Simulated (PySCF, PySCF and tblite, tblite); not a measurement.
# 5-amino-2-methylpyridine (C₆H₈N₂): a path driven as rotation about a bond, and NMR exchange, part 2 of 2

PySCF and tblite. Atoms count from 0. Earlier steps stand in the parts before.

## Step 8: Shieldings, saddle of leg 1: CAM-B3LYP/pcSseg-1

Job settings and geometry (Å):

```
{"job": {"kind": "nmr", "xc": "CAM-B3LYP", "basis": "pcSseg-1", "pop": false}, "charge": 0, "multiplicity": 1}
C     -0.965888    -2.530844    -0.014496
C     -0.427122    -1.134241     0.000802
C     -0.793218    -0.204445    -0.970923
C     -0.268186     1.072090    -0.912082
C      0.611947     1.394117     0.116281
N      1.154051     2.714796     0.175698
C      0.912550     0.393929     1.035203
N      0.411466    -0.826776     0.980184
H     -0.551558    -3.088634     0.819914
H     -0.701851    -3.028340    -0.946382
H     -2.051779    -2.518187     0.065731
H     -1.478758    -0.484141    -1.757174
H     -0.523575     1.824102    -1.642923
H      0.911557     3.154687     1.058806
H      2.168465     2.680505     0.131227
H      1.591899     0.581381     1.860134
```

The log of the run:

```text
coarse grid: 13600 points
cycle   1  E = -342.6222590316  dE =  1.608e+00  |g| = 4.378e-01  |ddm| = 3.805e+00
cycle   2  E = -342.6365478037  dE = -1.429e-02  |g| = 4.163e-01  |ddm| = 9.602e-01
cycle   3  E = -342.6699891635  dE = -3.344e-02  |g| = 7.246e-02  |ddm| = 4.203e-01
cycle   4  E = -342.6708611070  dE = -8.719e-04  |g| = 3.563e-02  |ddm| = 7.844e-02
cycle   5  E = -342.6711335590  dE = -2.725e-04  |g| = 9.145e-03  |ddm| = 4.542e-02
cycle   6  E = -342.6711532266  dE = -1.967e-05  |g| = 2.723e-03  |ddm| = 1.175e-02
cycle   7  E = -342.6711551337  dE = -1.907e-06  |g| = 4.474e-04  |ddm| = 3.060e-03
final grid: 132208 points
cycle   8  E = -342.7326084794  dE = -3.244e-05  |g| = 3.929e-03  |ddm| = 2.243e-02
cycle   9  E = -342.7326100050  dE = -1.526e-06  |g| = 3.197e-03  |ddm| = 7.691e-03
cycle  10  E = -342.7326122734  dE = -2.268e-06  |g| = 3.423e-04  |ddm| = 2.841e-03
cycle  11  E = -342.7326122922  dE = -1.880e-08  |g| = 2.091e-04  |ddm| = 4.603e-04
cycle  12  E = -342.7326123012  dE = -9.010e-09  |g| = 3.767e-05  |ddm| = 2.031e-04
cycle  13  E = -342.7326123015  dE = -3.100e-10  |g| = 1.737e-05  |ddm| = 5.434e-05
converged SCF energy = -342.7326123015

GIAO shielding tensors (ppm)
atom      isotropic    diamagn.    paramagn.     s11        s22        s33       span
  0 C      158.177     246.408     -88.231    132.116    153.344    189.070     56.954
  1 C       19.394     256.676    -237.282    -86.562     -3.757    148.503    235.065
  2 C       54.322     258.239    -203.917    -57.234     54.206    165.995    223.229
  3 C       34.673     250.369    -215.696    -74.866     21.305    157.581    232.447
  4 C       37.302     260.055    -222.753    -74.627     38.128    148.403    223.030
  5 N      225.072     314.006     -88.934    186.448    227.363    261.406     74.958
  6 C       24.507     250.644    -226.137    -80.879     30.929    123.472    204.351
  7 N      -97.519     334.569    -432.088   -382.826   -175.940    266.208    649.034
  8 H       29.098      28.719       0.378     24.540     28.306     34.448      9.908
  9 H       29.032      28.468       0.564     24.945     28.150     34.002      9.057
 10 H       29.025      28.454       0.571     24.966     28.108     34.002      9.036
 11 H       24.469      33.166      -8.697     20.984     23.218     29.204      8.220
 12 H       23.723      31.403      -7.680     20.747     22.584     27.837      7.090
 13 H       29.335      30.196      -0.861     23.539     25.851     38.614     15.075
 14 H       29.335      30.195      -0.860     23.540     25.850     38.615     15.075
 15 H       23.148      32.172      -9.024     19.146     22.425     27.874      8.728
```

Wall time 36 s (1 thread of Intel Xeon Platinum 8488C, shared host); peak memory 0.9 GiB.

In short: HOMO -8.38 eV, LUMO 0.54 eV; dipole 0.87 D.

Orbitals, density, ELF and potential are computed afterwards from the orbital file.

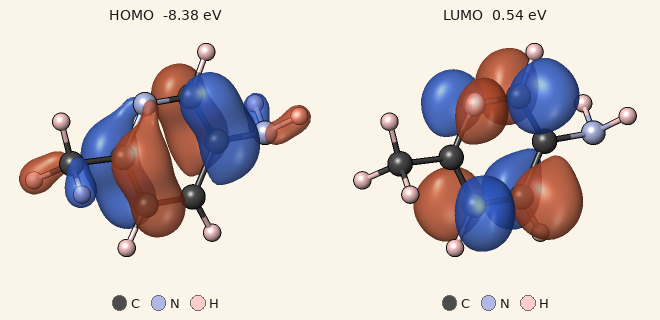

CAM-B3LYP/pcSseg-1 orbitals near the gap, drawn at the value that encloses 70 % of each; the two colours are the two signs.

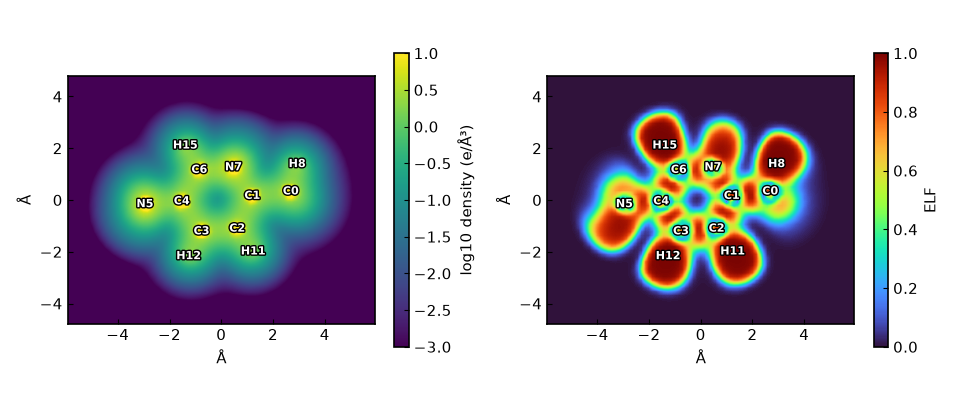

Density (left) and ELF (right) in a plane through or near 12 of the atoms.

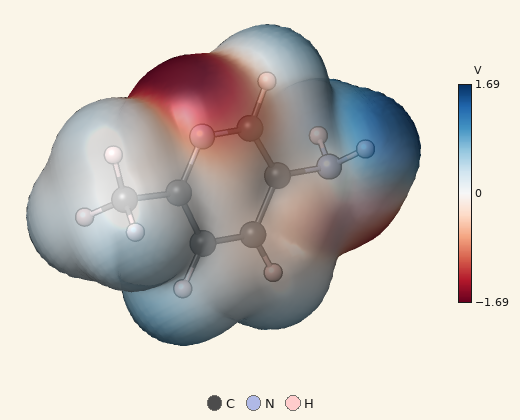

The potential that a unit positive charge feels on the 0.002 e/bohr³ surface, from -1.69 V near N7 to 1.48 V near H13.

## Step 9: Single-point energy: CAM-B3LYP/pcSseg-1

Job settings and geometry (Å):

```
{"job": {"kind": "sp", "xc": "CAM-B3LYP", "basis": "pcSseg-1", "pop": false}, "charge": 0, "multiplicity": 1}
C     -0.960880    -2.533805    -0.006262
C     -0.432414    -1.133210    -0.006619
C     -0.811036    -0.217284    -0.986430
C     -0.294700     1.063103    -0.941708
C      0.589552     1.402915     0.080991
N      1.180140     2.694846     0.220440
C      0.901743     0.415270     1.007470
N      0.408522    -0.808756     0.965193
H     -0.543426    -3.077253     0.835727
H     -0.690858    -3.041064    -0.931097
H     -2.046919    -2.529176     0.071668
H     -1.498307    -0.508661    -1.767292
H     -0.571370     1.795760    -1.690028
H      1.716736     2.929912    -0.609718
H      0.459602     3.404208     0.320051
H      1.582935     0.630886     1.818775
```

The log of the run:

```text
coarse grid: 13600 points
cycle   1  E = -342.6205286877  dE =  1.611e+00  |g| = 4.409e-01  |ddm| = 3.808e+00
cycle   2  E = -342.6344101401  dE = -1.388e-02  |g| = 4.217e-01  |ddm| = 1.012e+00
cycle   3  E = -342.6690462318  dE = -3.464e-02  |g| = 8.081e-02  |ddm| = 4.694e-01
cycle   4  E = -342.6702018788  dE = -1.156e-03  |g| = 3.702e-02  |ddm| = 8.761e-02
cycle   5  E = -342.6705063959  dE = -3.045e-04  |g| = 8.499e-03  |ddm| = 4.771e-02
cycle   6  E = -342.6705232503  dE = -1.685e-05  |g| = 2.383e-03  |ddm| = 1.092e-02
cycle   7  E = -342.6705246987  dE = -1.448e-06  |g| = 4.700e-04  |ddm| = 2.926e-03
final grid: 132208 points
cycle   8  E = -342.7320858431  dE = -3.245e-05  |g| = 3.952e-03  |ddm| = 2.447e-02
cycle   9  E = -342.7320874320  dE = -1.589e-06  |g| = 3.177e-03  |ddm| = 7.744e-03
cycle  10  E = -342.7320897046  dE = -2.273e-06  |g| = 3.231e-04  |ddm| = 2.918e-03
cycle  11  E = -342.7320897195  dE = -1.489e-08  |g| = 2.200e-04  |ddm| = 4.622e-04
cycle  12  E = -342.7320897295  dE = -9.998e-09  |g| = 4.025e-05  |ddm| = 2.214e-04
cycle  13  E = -342.7320897298  dE = -3.657e-10  |g| = 1.552e-05  |ddm| = 5.284e-05
converged SCF energy = -342.7320897298
```

Wall time 14 s (1 thread of Intel Xeon Platinum 8488C, shared host); peak memory 0.74 GiB.

This run: HOMO -8.37 eV, LUMO 0.49 eV; dipole 3.27 D.

## Step 10: Barriers, rates and exchange

Job settings and geometry (Å):

```
{"job": {"smiles": "Cc1ccc(N)cn1", "charge": 0, "mult": 1, "motion": "rotation", "what": "aryl amine", "atoms": [4, 5], "drives": [{"terms": [["t", [3, 4, 5, 13], 0.25], ["t", [3, 4, 5, 14], 0.25], ["t", [6, 4, 5, 13], 0.25], ["t", [6, 4, 5, 14], 0.25]], "by": 180, "n": 12}], "flip": [4, 5], "study": "path", "level": {"kind": "nmr", "xc": "CAM-B3LYP", "basis": "pcSseg-1"}, "fields": [60, 80, 250], "first": 0, "seed": 307, "kind": "path"}, "charge": 0, "multiplicity": 1}
C     -2.193538    -2.931317     0.030806
C     -1.624816    -1.546062     0.072195
C     -2.051599    -0.556889    -0.811881
C     -1.500431     0.705629    -0.732728
C     -0.523399     0.963782     0.231507
N      0.113902     2.184178     0.306873
C     -0.168742    -0.098449     1.067239
N     -0.699100    -1.301565     0.989474
H     -1.741906    -3.530124     0.815780
H     -1.992432    -3.396090    -0.933351
H     -3.272603    -2.905515     0.175083
H     -2.809584    -0.778494    -1.548545
H     -1.814644     1.492596    -1.405034
H     -0.372238     2.969020    -0.096453
H      0.589509     2.384267     1.171713
H      0.581328     0.037164     1.837372
```

The log of the run:

```text
stationary points (kcal/mol above the start)
  n  kind          group   xTB      DFT    lowest mode
  0  minimum      C1       0.00     0.00      58.9
  1  saddle       Cs       7.95     4.17    -333.9
  2  saddle       Cs       8.34     4.50    -337.2
  3  minimum      C1      -0.00     0.00      60.3

GFN2-xTB energies: T/K, barrier G, reaction G (kcal/mol), k forward, k back (1/s)
 150.00     7.66     0.00       29.3       29.4
 200.00     7.68     0.00   2.44e+04   2.45e+04
 250.00     7.72     0.00   1.41e+06   1.41e+06
 298.15     7.78     0.00   1.94e+07   1.95e+07
 350.00     7.87     0.00   1.46e+08   1.46e+08
 400.00     7.96     0.00   6.21e+08   6.23e+08
 500.00     8.20     0.00    4.7e+09   4.72e+09

CAM-B3LYP/pcSseg-1 + D3(BJ) energies: T/K, barrier G, reaction G (kcal/mol), k forward, k back (1/s)
 150.00     3.88     0.00   9.94e+06   9.99e+06
 200.00     3.90     0.00   3.46e+08   3.48e+08
 250.00     3.94     0.00   2.96e+09   2.97e+09
 298.15     4.00     0.00   1.19e+10   1.19e+10
 350.00     4.09     0.00   3.46e+10   3.47e+10
 400.00     4.18     0.00   7.44e+10   7.47e+10
 500.00     4.42     0.00   2.16e+11   2.17e+11
```

Barriers by level (kcal/mol; entropies in cal/(mol K)). Zero-point and thermal terms come from xTB in every row. ΔG‡ leaves symmetry out; the rate counts one path and all 2 saddles; effective ΔG‡, where given, is the barrier that would give that rate by Eyring's equation alone:

```
                      level   ΔE‡  with zero-point   ΔH‡   ΔS‡  ΔG‡ (298 K)  ΔE of reaction  k at 298 K (1/s)  effective ΔG‡
                   GFN2-xTB  7.95             7.64  7.34  -1.5         7.78            0.00           1.9e+07           7.51
CAM-B3LYP/pcSseg-1 + D3(BJ)  4.17             3.86  3.56  -1.5         4.00            0.00           1.2e+10           3.71
```

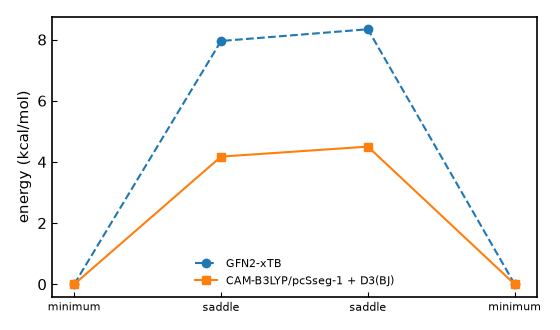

The xTB stationary points, at both levels.

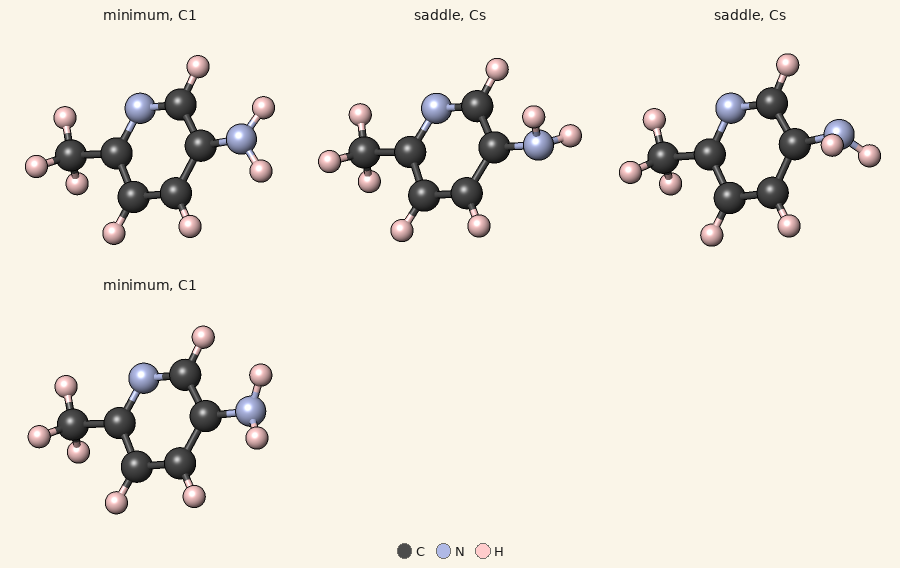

The stationary points in order.

Sites that the driver pairs across this motion, and where their lines would merge (no couplings; faster rotations, inversion at nitrogen or exchange between molecules can average them sooner):

```
nucleus  sites: shielding (ppm)  proton frequency (MHz)  spread (Hz)  coalescence (K)  lines at 298 K
     1H  H13: 28.71; H14: 28.54                      60           10               77               1
     1H  H13: 28.71; H14: 28.54                      80           13               78               1
     1H  H13: 28.71; H14: 28.54                     250           42               82               1
```

## Step 11: What came out

The summary covers parts 1 to 2.

| quantity | value |
| --- | --- |
| barrier (CAM-B3LYP/pcSseg-1 + D3(BJ)) | ΔE‡ 4.2, ΔG‡(298 K) 4.0 kcal/mol |
| barrier (GFN2-xTB) | ΔE‡ 8.0 kcal/mol |
| rate at 298 K | 1.2e+10 s⁻¹ |
| end of the path | the start, renumbered or mirrored |
| coalescence of 1H H13 | 82 K at 250 MHz |

In words: The barrier is 4.2 kcal/mol at the DFT level (xTB: 8.0); with thermal terms and the count of paths the DFT value gives a rate of 1.2e+10 s⁻¹ at 298 K. An error of 1.4 kcal/mol changes that rate tenfold. The 1H lines of H13 and its partners, 42 Hz apart at 250 MHz, merge at 82 K, so by this path alone the exchange at 298 K is fast for them; other paths were not followed.
